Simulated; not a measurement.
# Simulated STM of WGe2N4, 2 layers, AA', part 2 of 3

Wanted: filled- and empty-state images of WGe2N4, 2 layers, AA'.

Plane-wave DFT, PBE-D3(BJ), built-in PAW (the session's first sound run).

So far. Step 2 (Relaxation): The lattice constant a goes from 3.020 to 2.998 Å.

**3. Band densities for the images**

This step: plane-wave DFT, PBE-D3(BJ), built-in PAW; Tersoff-Hamann images.

In the Tersoff-Hamann model the current follows the density of the states between the Fermi level and the bias, at the tip's place. That density is a faint tail, so the mesh is dense, empty bands are added and converged tightly, and narrow windows give the spectrum.

The cell differs from the one that the last finished run ended in (c 66.829 → 34.669 Å).

input.yaml reads:

```yaml
crystal:
  lattice:
    - [2.9981597521, 0.0, 0.0]
    - [-1.4990798761, 2.5964825099, 0.0]
    - [0.0, 0.0, 34.6692057016]
  atoms:
    - { symbol: "N", position: [0.0, 0.0, 0.2451743508] }
    - { symbol: Ge, position: [0.3333333333, 0.6666666667, 0.2635033172] }
    - { symbol: "N", position: [0.3333333333, 0.6666666667, 0.3176514701] }
    - { symbol: W, position: [0.0, 0.0, 0.3529130177] }
    - { symbol: "N", position: [0.3333333333, 0.6666666667, 0.3881665584] }
    - { symbol: Ge, position: [0.3333333333, 0.6666666667, 0.4422688517] }
    - { symbol: "N", position: [0.0, 0.0, 0.4603400932] }
    - { symbol: "N", position: [0.3333333333, 0.6666666667, 0.5396599068] }
    - { symbol: Ge, position: [0.0, 0.0, 0.5577311483] }
    - { symbol: "N", position: [0.0, 0.0, 0.6118334416] }
    - { symbol: W, position: [0.3333333333, 0.6666666667, 0.6470869823] }
    - { symbol: "N", position: [0.0, 0.0, 0.6823485299] }
    - { symbol: Ge, position: [0.0, 0.0, 0.7364966828] }
    - { symbol: "N", position: [0.3333333333, 0.6666666667, 0.7548256492] }
kpoints:
  mp_grid: { grid: [24, 24, 1] }
hamiltonian:
  xc: pbe
  dispersion: d3bj
scf:
  occupations: { method: fermi_dirac, width: 0.05 }
  convergence: { dr2_threshold: 1.0e-09 }
  n_extra_bands: 22
efield:
  axis: 3
  dipole_correction: true
  ramp_position: 0.97
  ramp_width: 0.06
output:
  band_densities:
    - { e_range: [-1.2, 0] }
    - { e_range: [-2.0, 0] }
    - { e_range: [-2.8, 0] }
    - { e_range: [0, 1.2] }
    - { e_range: [0, 2.0] }
    - { e_range: [0, 2.8] }
    - { e_range: [-3.0, -2.8] }
    - { e_range: [-2.8, -2.6] }
    - { e_range: [-2.6, -2.4] }
    - { e_range: [-2.4, -2.2] }
    - { e_range: [-2.2, -2.0] }
    - { e_range: [-2.0, -1.8] }
    - { e_range: [-1.8, -1.6] }
    - { e_range: [-1.6, -1.4] }
    - { e_range: [-1.4, -1.2] }
    - { e_range: [-1.2, -1.0] }
    - { e_range: [-1.0, -0.8] }
    - { e_range: [-0.8, -0.6] }
    - { e_range: [-0.6, -0.4] }
    - { e_range: [-0.4, -0.2] }
    - { e_range: [-0.2, 0.0] }
    - { e_range: [0.0, 0.2] }
    - { e_range: [0.2, 0.4] }
    - { e_range: [0.4, 0.6] }
    - { e_range: [0.6, 0.8] }
    - { e_range: [0.8, 1.0] }
    - { e_range: [1.0, 1.2] }
    - { e_range: [1.2, 1.4] }
    - { e_range: [1.4, 1.6] }
    - { e_range: [1.6, 1.8] }
    - { e_range: [1.8, 2.0] }
    - { e_range: [2.0, 2.2] }
    - { e_range: [2.2, 2.4] }
    - { e_range: [2.4, 2.6] }
    - { e_range: [2.6, 2.8] }
    - { e_range: [2.8, 3.0] }
  band_residual_tolerance: 0.0001
  dos: { projected: true, e_range: [-5, 4] }
  write_potential: true
  write_density: true
  volumetric_format: npy
```

Started as:

```sh
$ dft run input.yaml --threads 4 --pin off --max-ram 6144MiB --backend cpu --events-out ev --progress --plain --runs-dir out
```

Numbers of over 12 decimals in the logs are rounded to 6 here.

What it wrote:

```text
[...]
Crystal: 14 atoms, lattice volume = 269.888 Å³
Basis set: ecut = 420 eV, 5107 PW (Γ)
Bands: 84, of which v1, the nominal top of the filled ones, is band 62 counted from 1 (61 counted from 0)
Symmetry: 6 space group operations
k-points: 61 of 576 (time reversal used)
[...]
SCF iter   1: F=—  HF=-41028.054256 eV  |F-HF|=—  |Δ(HF+E_count)|=         —  Δρ=4.80e-3  dr2=1.45e-1  ethr=1.77e-3  p=-0.000 e·Å  D=-7.76e-15 V/Å  ΔV_dip=0.00 eV  dr2_dipole=1.54e-10  V_vac-E_F(+/−)=5.20/5.20 eV  ⟨swp⟩=7.3  Hψ=22274  notcnv=0  defer=383
efield: sawtooth ramp at fractional position 0.9700 (set: `efield.ramp_position`, or a place that a band, a saddle search or an elastic batch's reference lends), width 0.0600; the density the first Hamiltonian is built on has a dipole p = -0.000 e·Å; the dipole correction subtracts the counter field D = -7.76e-15 V/Å, which shifts the + side's vacuum level by +0.00 eV against the − side's; the planar-averaged density in the ramp window peaks in size at 4.3e-5 e/Å³
[...]
SCF iter   2: F=—  HF=-41028.050234 eV  |F-HF|=—  |Δ(HF+E_count)|=   4.02e-3  Δρ=3.60e-3  dr2=7.58e-2  ethr=1.17e-4  p=-0.000 e·Å  D=-2.68e-6 V/Å  ΔV_dip=0.00 eV  dr2_dipole=1.51e-10  V_vac-E_F(+/−)=4.55/4.54 eV  ⟨swp⟩=2.3  Hψ=7950  notcnv=0  defer=920
[...]
SCF iter  11: F=-41028.044534 eV  HF=-41028.044534 eV  |F-HF|=8.29e-10  |Δ(HF+E_count)|=   2.79e-9  Δρ=3.92e-7  dr2=8.65e-10  ethr=1.00e-12  p=-0.000 e·Å  D=-9.19e-7 V/Å  ΔV_dip=0.00 eV  dr2_dipole=5.89e-11  V_vac-E_F(+/−)=4.60/4.60 eV  ⟨swp⟩=18.9  Hψ=25547  notcnv=0
SCF 1 converged in 11 iterations: F = -41028.044534 eV  dr2 = 8.65e-10
[...]
SCF converged after 11 iterations
Free energy (F): -41028.044534 eV
[...]
Internal energy: -41028.044534 eV  (E = F + TS)
E sigma→0 (E₀):  -41028.044534 eV
Entropy (-TS):   -0.000000 eV (-0.000 meV/atom)
Fermi energy:    6.301589 eV
Dipole field:    D = 0.000008 V/Å  (p = 0.000012 e·Å, saw-weighted, corrected)
Work function:   Φ+ = 4.5968 eV   Φ− = 4.5970 eV
Levels:          The Fermi level and band energies are counted from a zero that moves with the ramp; work functions are not
[...]
--- Band table (eV; the first three rows and the last of 61) ---
  k-point 0: bands = [... 58 lower, 3.0793, 3.6516, 5.2675, 5.5058, 7.4308, 7.5012, 7.6336, 7.7436, ... 18 higher]
  k-point 1: bands = [... 58 lower, 3.1898, 3.6752, 5.3182, 5.5250, 7.5016, 7.5532, 7.5682, 7.7316, ... 18 higher]
  k-point 2: bands = [... 58 lower, 3.3040, 3.6970, 5.3799, 5.5122, 7.4374, 7.5564, 7.6890, 7.8608, ... 18 higher]
  k-point 60: bands = [... 58 lower, 3.4098, 3.4098, 4.9152, 4.9201, 7.0259, 7.0260, 9.0519, 9.1212, ... 18 higher]
--- Band densities, each state counted as filled ---
  window                                       electrons  max residual (eV)  cut levels
  e_range: [-1.2, 0]                            0.423611             2.5e-6           0
  e_range: [-2, 0]                              2.458333             3.3e-6           0
  e_range: [-2.8, 0]                            4.295139             3.3e-6           0
  e_range: [0, 1.2]                             0.479167             4.3e-5           0
  e_range: [0, 2]                               5.486111             5.0e-5           0
  e_range: [0, 2.8]                            12.812500             5.0e-5           0
  e_range: [-3, -2.8]                           0.638889             2.9e-6           0
  e_range: [-2.8, -2.6]                         0.295139             1.4e-6           0
  e_range: [-2.6, -2.4]                         0.000000                  -           0
  e_range: [-2.4, -2.2]                         0.000000                  -           0
  e_range: [-2.2, -2]                           1.541667             3.3e-6           0
  e_range: [-2, -1.8]                           0.979167             3.3e-6           0
  e_range: [-1.8, -1.6]                         0.500000             3.3e-6           0
  e_range: [-1.6, -1.4]                         0.375000             2.1e-6           0
  e_range: [-1.4, -1.2]                         0.180556             2.2e-6           0
  e_range: [-1.2, -1]                           0.170139             2.5e-6           0
  e_range: [-1, -0.8]                           0.187500             2.4e-6           0
  e_range: [-0.8, -0.6]                         0.065972             2.4e-6           0
  e_range: [-0.6, -0.4]                         0.000000                  -           0
  e_range: [-0.4, -0.2]                         0.000000                  -           0
  e_range: [-0.2, 0]                            0.000000                  -           0
  e_range: [0, 0.2]                             0.000000                  -           0
  e_range: [0.2, 0.4]                           0.000000                  -           0
  e_range: [0.4, 0.6]                           0.000000                  -           0
  e_range: [0.6, 0.8]                           0.013889             7.6e-6           0
  e_range: [0.8, 1]                             0.166667             7.1e-6           0
  e_range: [1, 1.2]                             0.298611             4.3e-5           0
  e_range: [1.2, 1.4]                           0.857639             5.0e-5           0
  e_range: [1.4, 1.6]                           1.930556             3.3e-5           0
  e_range: [1.6, 1.8]                           1.062500             3.4e-5           0
  e_range: [1.8, 2]                             1.156250             3.1e-5           0
  e_range: [2, 2.2]                             1.354167             2.9e-5           0
  e_range: [2.2, 2.4]                           1.784722             2.6e-5           0
  e_range: [2.4, 2.6]                           2.201389             3.1e-5           0
  e_range: [2.6, 2.8]                           1.986111             3.4e-5           0
  e_range: [2.8, 3]                             0.958333             3.5e-5           0
```

Run time: 54 s. Hardware: 4 threads of Arm Neoverse V2, shared host; peak memory 1.8 GiB.

This step gave:

```
dipole along the normal  : 1.19e-5 e·Å
decay constant at -1.2 V : 1.186 Å⁻¹
decay constant at -2 V   : 1.206 Å⁻¹
decay constant at -2.8 V : 1.289 Å⁻¹
decay constant at +1.2 V : 0.9544 Å⁻¹
decay constant at +2 V   : 0.9676 Å⁻¹
decay constant at +2.8 V : 0.9596 Å⁻¹
```

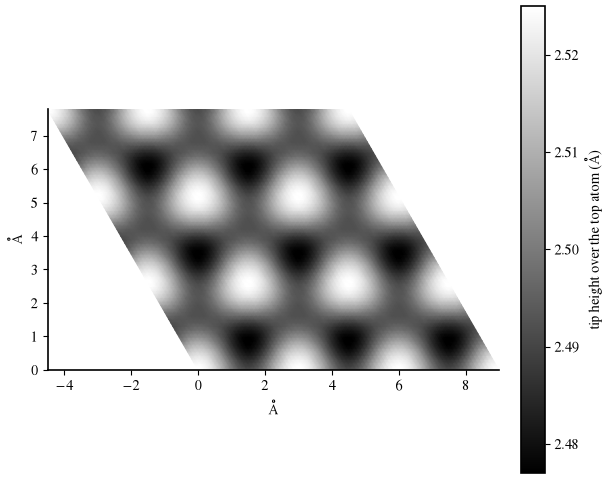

Tip height over the top atom over a1 and a2. Constant current at the density 3.617e-05 e/Å^3, sample bias +1.2 V. The cell is repeated, with its origin at the lower left corner.

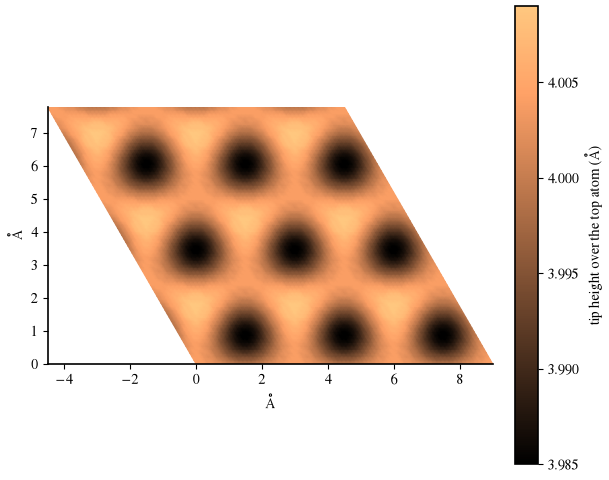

Tip height over the top atom over a1 and a2. Constant current at the density 3.527e-05 e/Å^3, sample bias +2.8 V. The cell is repeated, with its origin at the lower left corner.

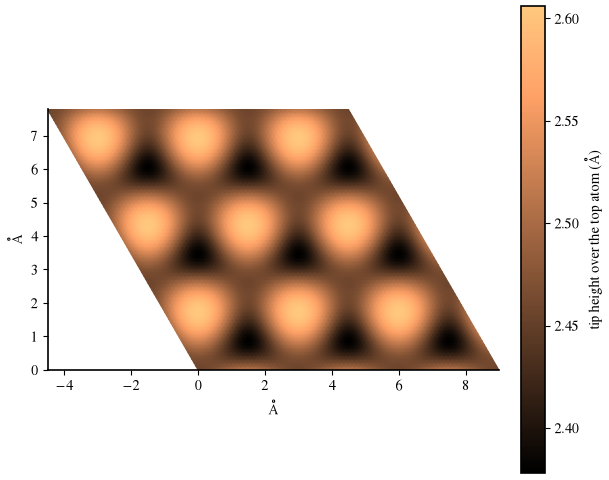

Tip height over the top atom over a1 and a2. Constant current at the density 4.913e-05 e/Å^3, sample bias -2.8 V. The cell is repeated, with its origin at the lower left corner.

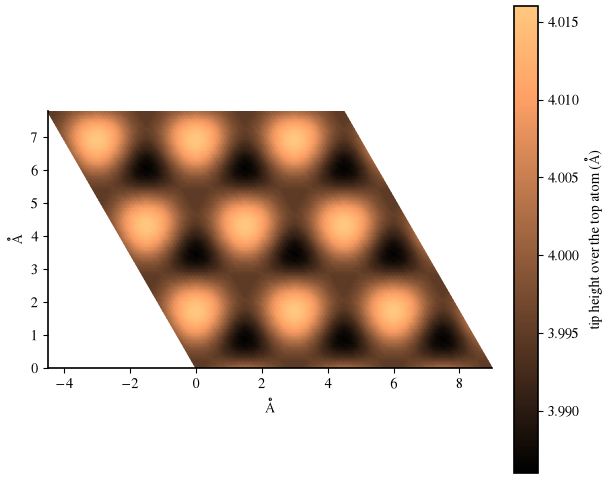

Tip height over the top atom over a1 and a2. Constant current at the density 6.054e-07 e/Å^3, sample bias -2 V. The cell is repeated, with its origin at the lower left corner.

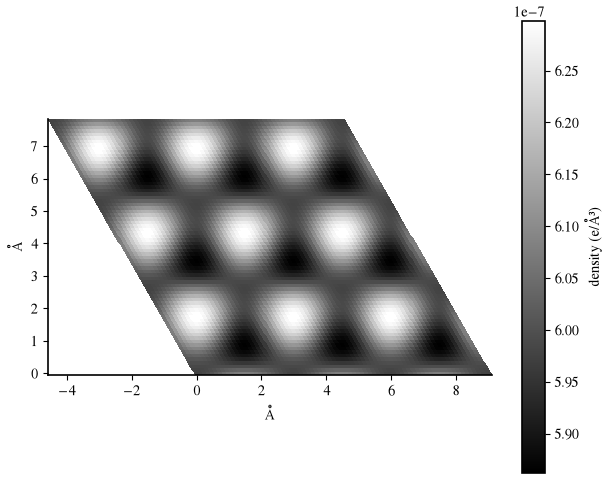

Density over a1 and a2. Constant height 4 Å over the top atom, sample bias -2 V. The cell is repeated, with its origin at the lower left corner.

Local density of states 4 A over the top atom against energy, zero at the Fermi level of the run, which the smearing sets inside the gap; values in e/(Å³ eV):

| energy (eV) | mean over the cell | over N (atom 14) | over Ge (atom 13) |
| --- | --- | --- | --- |
| -2.90 | 1.8e-6 | 2.1e-6 | 1.7e-6 |
| -2.30 | 0 | 0 | 0 |
| -1.70 | 1.5e-8 | 2.8e-8 | 1.3e-8 |
| -0.90 | 1.6e-6 | 1.7e-6 | 1.6e-6 |
| -0.30 | 0 | 0 | 0 |
| -0.10 | 0 | 0 | 0 |
| 0.30 | 0 | 0 | 0 |
| 0.90 | 6.0e-9 | 6.6e-9 | 8.1e-9 |
| 1.70 | 2.4e-5 | 2.5e-5 | 2.5e-5 |
| 2.30 | 7.3e-6 | 7.6e-6 | 7.8e-6 |
| 2.90 | 1.5e-5 | 1.5e-5 | 1.6e-5 |

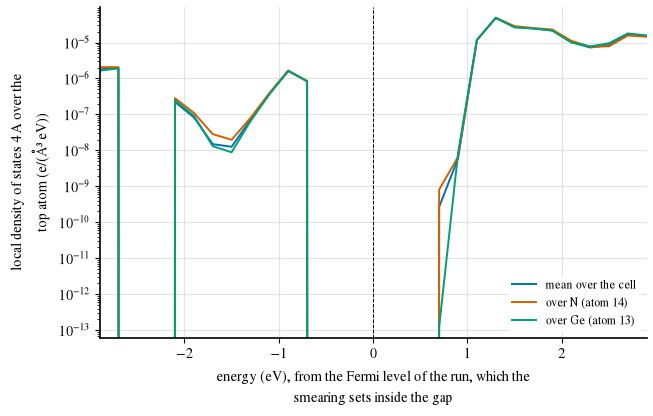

Local density of states 4 A over the top atom against energy.

States from 0 to 2.8 eV. Planar mean of the window's density against height over the top atom:

| height over the top atom (Å) | planar mean of the window's density (e/Å³) |
| --- | --- |
| 1.50 | 0.00396 |
| 1.75 | 0.00248 |
| 2.00 | 0.00156 |
| 2.25 | 9.8e-4 |
| 2.50 | 6.2e-4 |
| 2.75 | 3.9e-4 |
| 3.00 | 2.4e-4 |
| 3.25 | 1.5e-4 |
| 3.50 | 9.2e-5 |
| 3.75 | 5.7e-5 |
| 4.00 | 3.5e-5 |
| 4.25 | 2.2e-5 |
| 4.50 | 1.4e-5 |
| 4.75 | 8.4e-6 |
| 5.00 | 5.2e-6 |
| 5.25 | 3.3e-6 |
| 5.50 | 2.0e-6 |
| 5.75 | 1.3e-6 |
| 6.00 | 8.1e-7 |
| 6.25 | 5.2e-7 |
| 6.50 | 3.3e-7 |
| 6.75 | 2.1e-7 |
| 7.00 | 1.4e-7 |

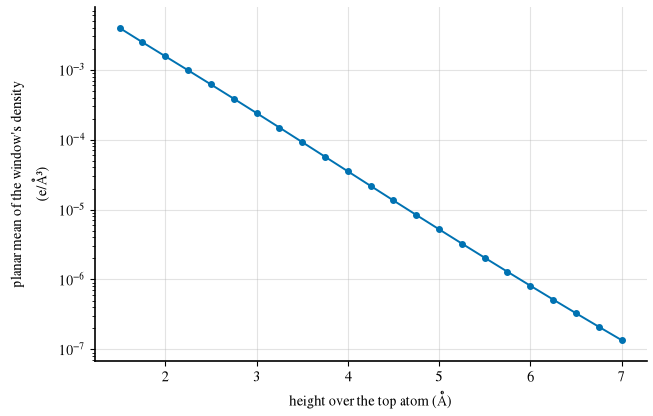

Planar mean of the window's density, plotted against height over the top atom.

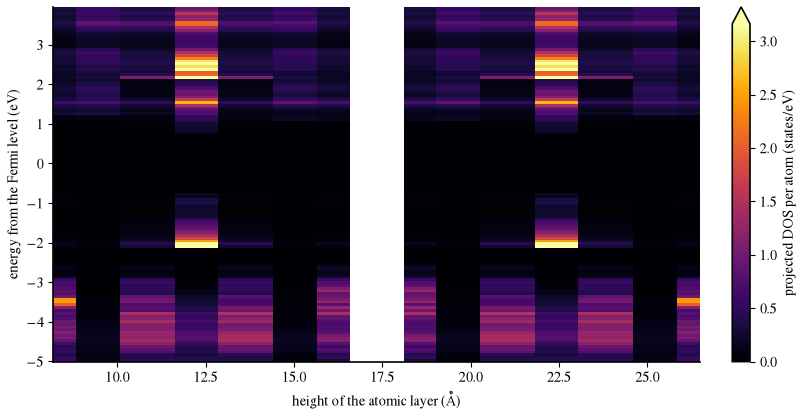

Projected DOS per atom over height of the atomic layer and energy from the Fermi level. Layers: N Ge N W N Ge N N Ge N W N Ge N from below.

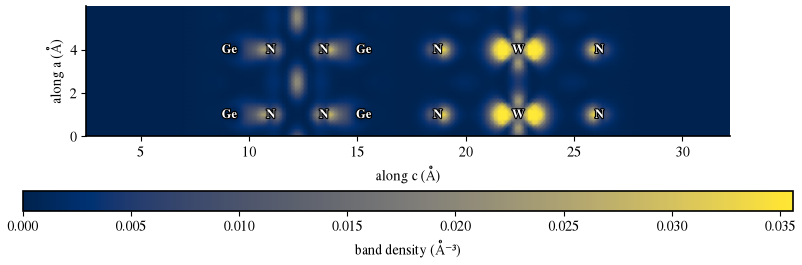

Band density in the ca plane at fractional y = 0.667, with atoms of Ge and N and W within 0.2 Å of it. The far vacuum is left out of the map.

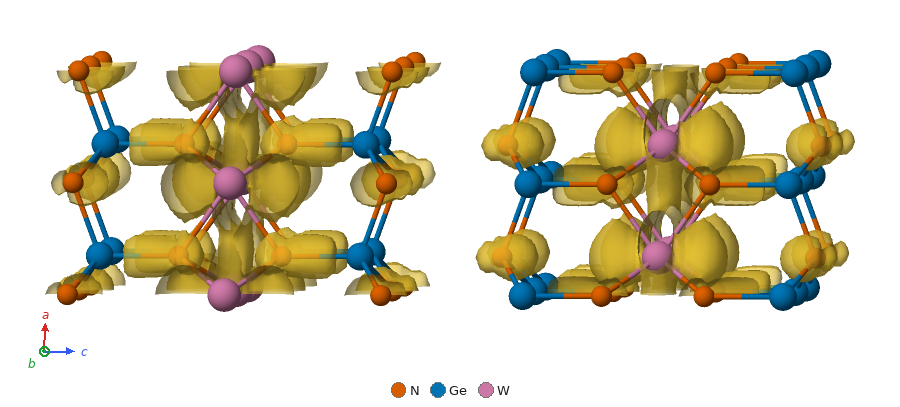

Surface of band density = 0.0047 Å⁻³, which holds about 70 % of the integral of its size. 2×2×1 cells are drawn. Bonds to atoms that aren't drawn are left out.

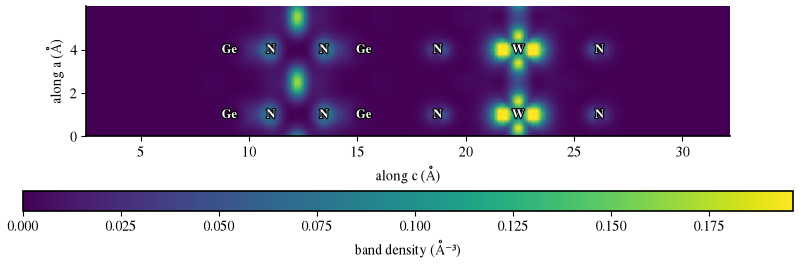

Band density in the ca plane at fractional y = 0.667, with atoms of Ge and N and W within 0.2 Å of it. The far vacuum is left out of the map.

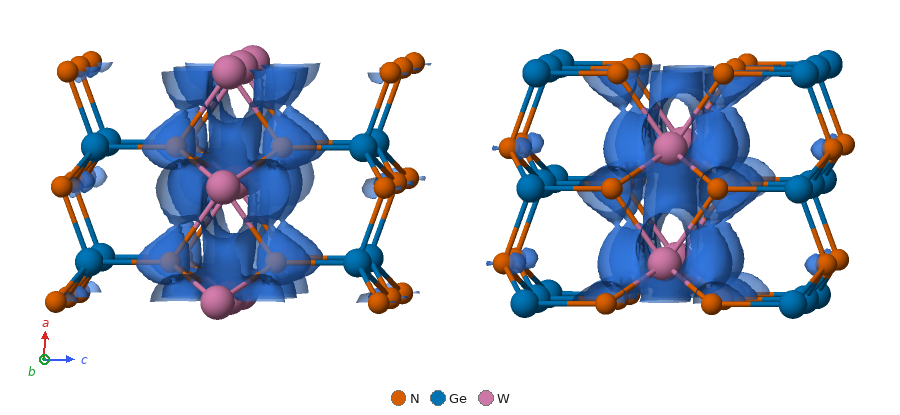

Surface of band density = 0.031 Å⁻³, which holds about 70 % of the integral of its size. 2×2×1 cells are drawn. Bonds to atoms that aren't drawn are left out.

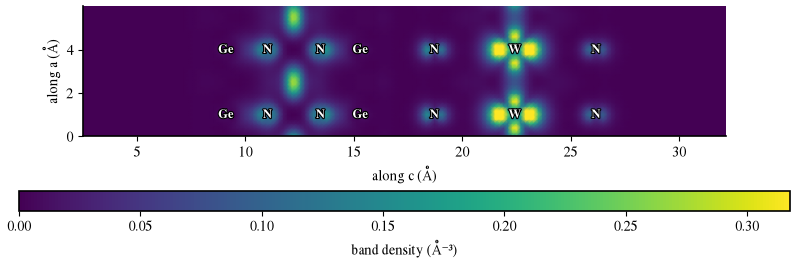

Band density in the ca plane at fractional y = 0.667, with atoms of Ge and N and W within 0.2 Å of it. The far vacuum is left out of the map.

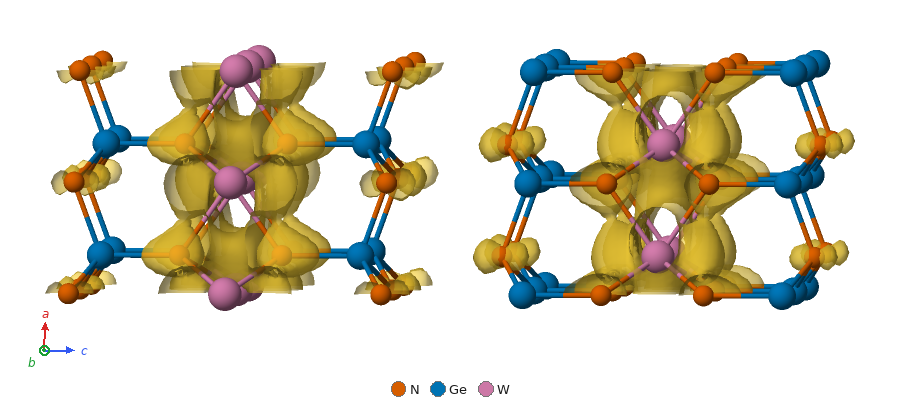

Surface of band density = 0.048 Å⁻³, which holds about 70 % of the integral of its size. 2×2×1 cells are drawn. Bonds to atoms that aren't drawn are left out.

Over the biases and setpoints the corrugation runs from 0.0039 to 0.23 Å.

(Part 2 of 3 ends here.)

[Logs are printed without paths, hosts, clocks, repeated set-up lines and the standing remarks that a program may print on its own settings, such as how far it seeks lower states.]

[Hosts, paths, dates, database ids (printed as entryN), source tags and the programs' standing remarks are cut or masked in the printed files.]
